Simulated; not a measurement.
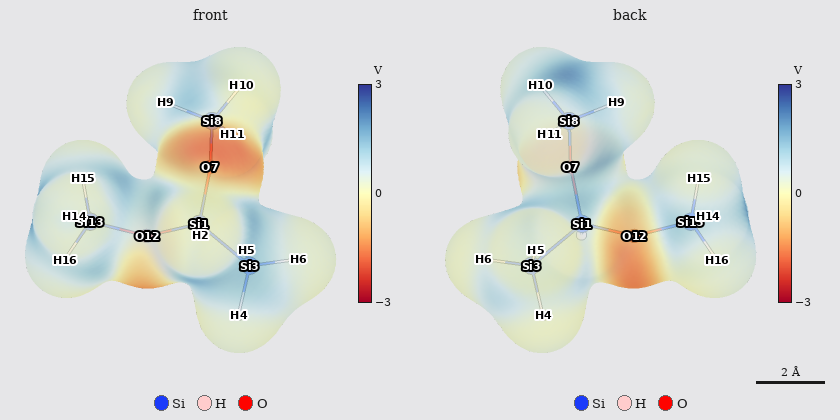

Figure. H₁₀O₂Si₄. The molecular electrostatic potential painted on the density surface at 0.004 e/bohr³, seen from the front and from behind; red is negative and blue positive.

Computed with an electronic-structure code, RKS PBE-D4/6-31G.

```xyz
16

Si    0.1097   -0.0862    0.4600
H     0.4436    0.0743    1.9315
Si    1.9325    0.1130   -1.0369
H     2.9583   -0.9614   -0.7489
H     1.4435   -0.0494   -2.4595
H     2.5956    1.4688   -0.9047
O    -1.0953    1.1052    0.1582
Si   -2.2250    1.6633   -1.0279
H    -3.4746    0.8042   -1.0067
H    -2.5809    3.0899   -0.6813
H    -1.6212    1.6143   -2.4218
O    -0.4948   -1.6712    0.1779
Si   -1.7883   -2.7681    0.5097
H    -2.1665   -2.7431    1.9814
H    -3.0088   -2.4027   -0.3141
H    -1.3183   -4.1532    0.1308
```

> Describe the electrostatic potential map.

The most negative region (about −1.7 V, or −39 kcal/mol for a unit charge) lies over O7, the most positive (about +2.0 V, or +46 kcal/mol for a unit charge) over Si8 and Si13. O7 is a likely acceptor of a hydrogen bond.

Timing: the PBE-D4/6-31G relaxation behind this (16 atoms in its input) took 1.9 min of wall time on 2 threads of Arm Neoverse V1, with a peak memory of 0.16 GiB. The host was shared, so the time is rough. The program was a development build.
